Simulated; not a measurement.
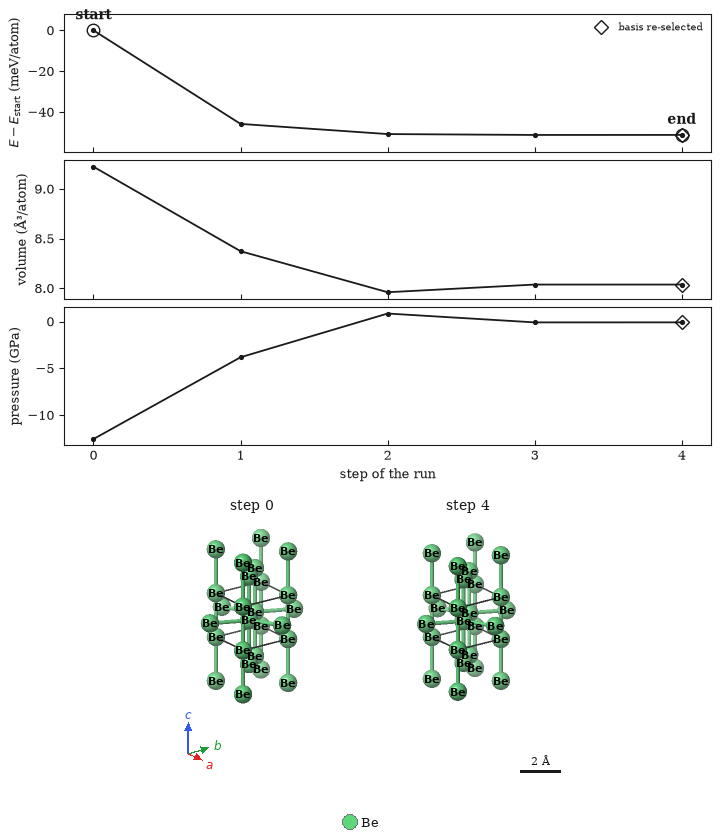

First and last geometry of a relaxation of a crystal of Be (built on the omega_191 type) (coarse preliminary run), with the history of the run. A ball-and-stick model of the cell of the calculation, seen slightly off an axis.

Case: omega type (P6/mmm, No. 191).

Theory: DFT r2SCAN, scalar-relativistic, plane waves, PAW. Settings: plane-wave cutoff 500 eV; k-point mesh 6 × 6 × 8; occupations gaussian; smearing width 0.1 eV; no spin polarisation; cell and atoms relaxed; force threshold 0.04 eV/Å; at most 70 steps.

> What do the curves and the structures tell?

It converged. No atom moves by more than 0.005 Å relative to the cell. The volume changes by −12.9 %, with a = b 3.735 → 3.569 Å (−4.5 %), c 2.290 → 2.186 Å (−4.5 %). Among the contacts that change: Be–Be 2.290 → 2.186 Å, Be–Be 2.157 → 2.060 Å. The space group stays P6/mmm (No. 191). The energy falls by 51.2 meV per atom in 3 accepted moves (4 points after the start). All forces vanish by symmetry, so only the cell relaxes. The pressure goes from −12.56 to −0.09 GPa. The SCF was repeated once at an unchanged geometry on a basis and grid sized afresh for the cell, which shifted the energy by less than 0.05 meV per atom at most.

The r2SCAN cell relaxation behind this (3 atoms in its input) took 7.2 s (wall time) on one thread (processor not recorded). The program was a development build.
